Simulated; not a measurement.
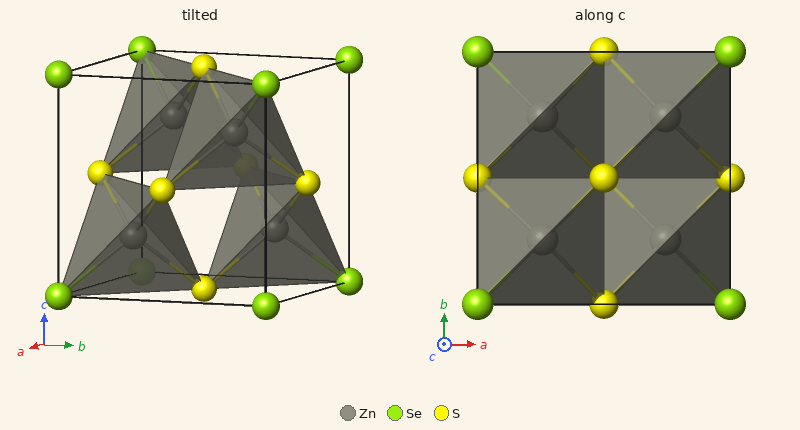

Polyhedral model, viewed slightly off an axis and along the c axis. The edges of the conventional unit cell are marked.

Zn$_{4}$SeS$_{3}$, space group P-43m (No. 215), a = 5.516 Å, b = 5.516 Å, c = 5.516 Å, α = 90.00°, β = 90.00°, γ = 90.00°. It derives from a structure type filled with these elements by a generator (whether the compound takes this form wasn't checked). Earlier steps of the study, as a rule a relaxation of our own, may have changed the cell and positions, so they can lie some per cent off the listed ones. A calculation with the program used it as input.

This one geometry was computed with an electronic-structure code (DFT, plane waves, PAW) at three levels of theory: PBE, r2SCAN and LDA.

> Which level gives the highest pressure at this volume, and what does that say about its equilibrium volume?

Highest: PBE (0.0 GPa), which points to the largest equilibrium volume. Lowest, with the smallest volume: LDA (-5.7 GPa). Levels within 0.5 GPa of each other can't be told apart.

> How does the band gap change with the level of theory?

LDA: a gap of 1.48 eV, direct; PBE: a gap of 1.73 eV, direct; r2SCAN: a gap of 2.27 eV, direct.

> Collect the results in a table.

| level | cutoff (eV) | k-mesh of the run's cell | gap (eV) | pressure (GPa) |
| --- | --- | --- | --- | --- |
| PBE | 420 | 6×6×6 | 1.73 | 0.0 |
| r2SCAN | 500 | 6×6×6 | 2.27 | -2.2 |
| LDA | 420 | 6×6×6 | 1.48 | -5.7 |

Gaps are taken on the k-mesh, the band path or extra points of each run.

Wall time of the runs with 8 atoms in the input: PBE single point, 47 s; LDA single point, 51 s; r2SCAN single point, 75 s. They ran on 4 threads of Arm Neoverse V2. Launch command: `dft run input.yaml --threads 4 --pin off --max-ram 8192MiB --backend cpu --events-out ev --progress --plain --runs-dir out`. Each time covers all that its run computed. The hosts were shared, so the times are rough. The program was a development build.
